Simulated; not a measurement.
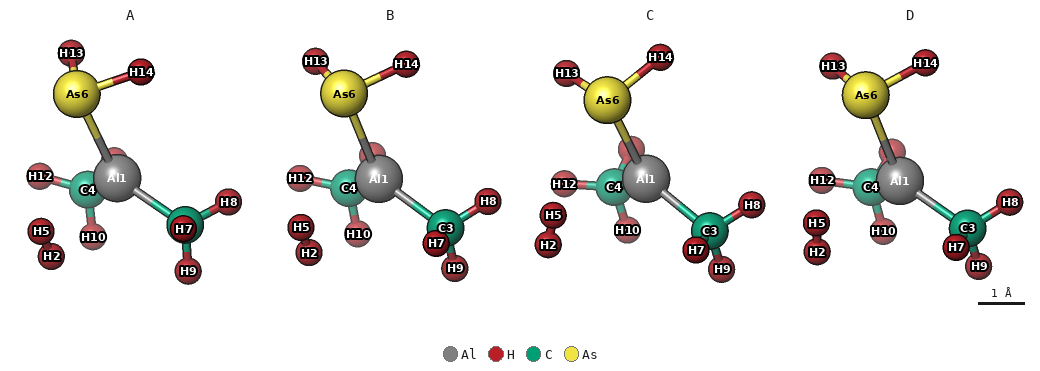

4 geometries from one relaxation of C$_{2}$H$_{10}$AlAs, in shuffled order. A ball-and-stick model, seen from a free direction.

The run was meant to prepare an end point of a later path (reaction) calculation, from a guessed geometry; whether the relaxed structure still is that end point isn't judged here.

These are results of RKS PBE0-D4/def2-SVP, not measurements. Set-up: no spin polarisation; force threshold 0.03 eV/Å; at most 50 steps.

Order the frames from highest to lowest energy.

C, D, B, A. They are steps 0, 3, 6, 15, at +3.87 kcal/mol, +1.52 kcal/mol, +0.43 kcal/mol relative to the last. After 14 accepted moves (15 points after the start) the energy has fallen by 3.87 kcal/mol. The largest force component goes from 1.7 to 0.025 eV/Å. The line search rejected the trial step at point 8 of the run, counted from 0. The forces were under the threshold at step 9 (counted from 0), but the run went on from there. The largest move after the best rigid fit is that of an H atom, 0.73 Å. Largest moves by element: H 0.73 Å, As 0.28 Å, Al 0.20 Å, C 0.18 Å. Among the contacts that change: Al–H 2.818 → 2.337 Å, Al–H 2.586 → 2.321 Å, H–H 0.707 → 0.767 Å, Al–As 2.412 → 2.455 Å. Among other motions, groups turn about Al–As by about 35°, Al–C by about 20°. The run took 60 s on 4 threads of Arm Neoverse N1, with other jobs on the host, peak memory 0.34 GiB.

Limits of the set-up: the start holds two separate molecules, 2.6 Å apart at their closest, whose relative position is a soft coordinate.
